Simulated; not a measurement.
# Band structure of ZrSe₂

A single layer of ZrSe₂ with a hexagonal cell, 3.2 Å from its lowest to its highest nuclei; a = 3.764 Å in the plane. The plot shows bands taken from a PBE calculation by the program (a plane-wave cutoff of 420 eV and 6 × 6 × 1 k-points). Dots are the computed points. Zero is the top of the valence band.

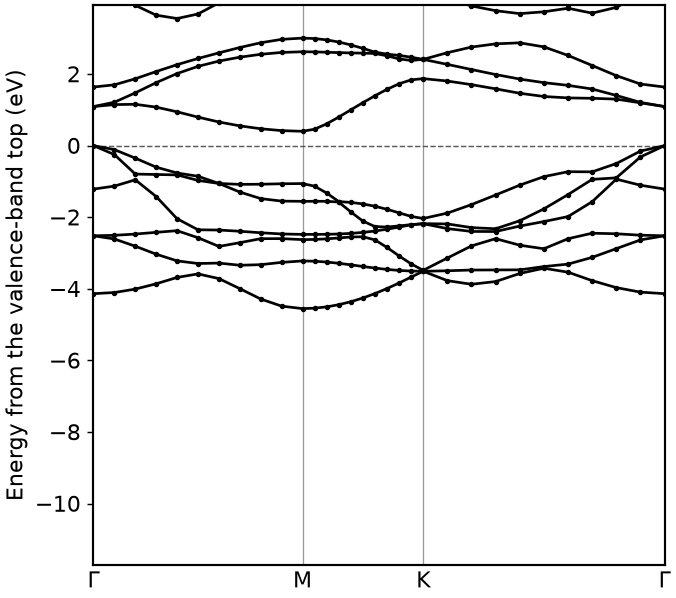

On the lines shown, the highest filled state is at Γ, the lowest empty one at M. The gap between them is 0.40 eV and indirect; the smallest vertical gap is 1.09 eV, at Γ. The uppermost set of filled bands, six in number, spans 4.6 eV on these lines. PBE as a rule gives too small a gap, so the measured one is probably larger. The run leaves out spin–orbit coupling, which splits some of these bands by up to a few tenths of an eV.

| point | highest filled (eV) | lowest empty (eV) | difference (eV) |
| --- | --- | --- | --- |
| Γ | 0.00 | 1.09 | 1.09 |
| M | −1.06 | 0.40 | 1.46 |
| K | −2.04 | 1.87 | 3.91 |

Measured cost: 1.9 s on 8 threads of Arm Neoverse V1, shared host (SCF and bands, PBE, ZrSe2, 3 atoms, k-mesh 6×6×1, cutoff 420 eV).
